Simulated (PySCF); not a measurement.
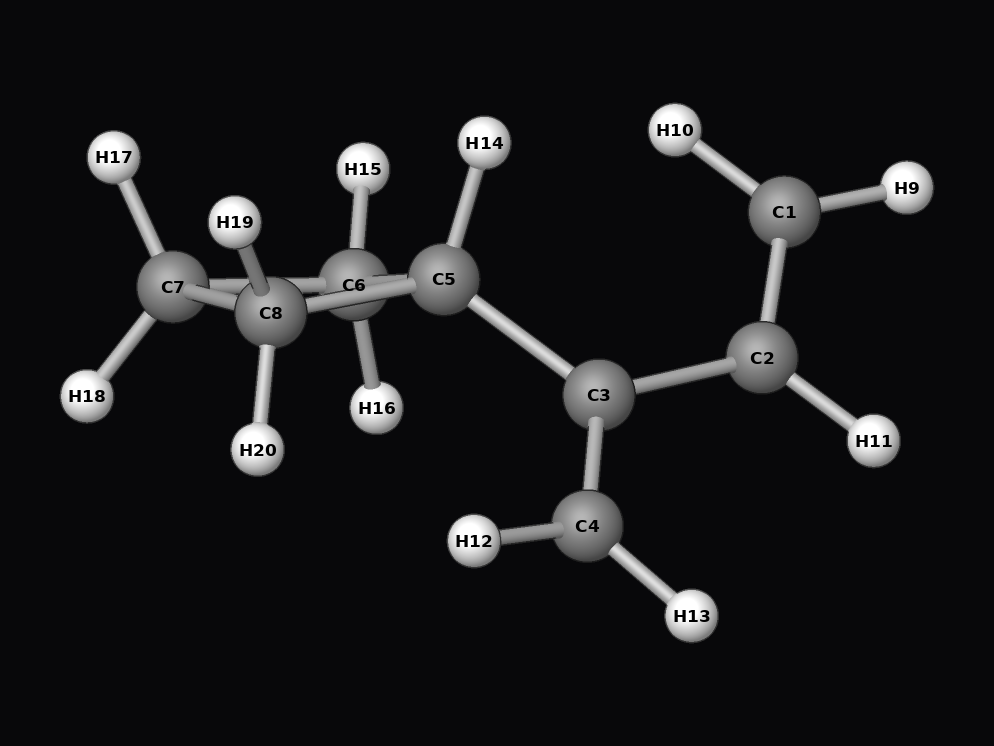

The questions are on isotropic NMR shieldings of the C atoms. Geometry: a frame of a GFN2-xTB molecular-dynamics simulation, not a minimum. Properties computed with GIAO PBE0/pcSseg-1 NMR shielding, non-relativistic, gas phase (PySCF 2.14.0).

List the isotropic NMR shieldings of the C atoms.

```csv
atom,σ (ppm)
C1,66.7
C2,41.6
C3,30.2
C4,68.4
C5,154.0
C6,155.8
C7,170.1
C8,164.8
```

The PBE0/pcSseg-1 NMR shielding run behind this (20 atoms in its input) took 55 s of wall time on one thread (processor not recorded).
